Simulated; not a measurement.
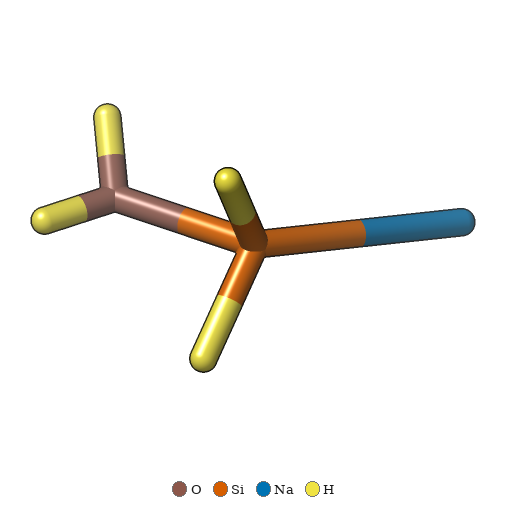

Every bond is drawn as one stick, whatever its order.

State: charge +1, singlet. The computed structure is the end point of a PBE-D4/def2-SVP optimisation. No frequency run is at hand to confirm it as a minimum.

Identify the structure.

It has 7 atoms: 4 hydrogen, 1 sodium, 1 oxygen and 1 silicon (H4NaOSi(+)). This geometry has C1 symmetry. Coordination, clear cases only: 1 O trigonal pyramidal.

The calculation behind this (7 atoms in its input) took 17 s of wall time on 2 threads of Arm Neoverse V1. The host was shared with other jobs. The program was a development build.
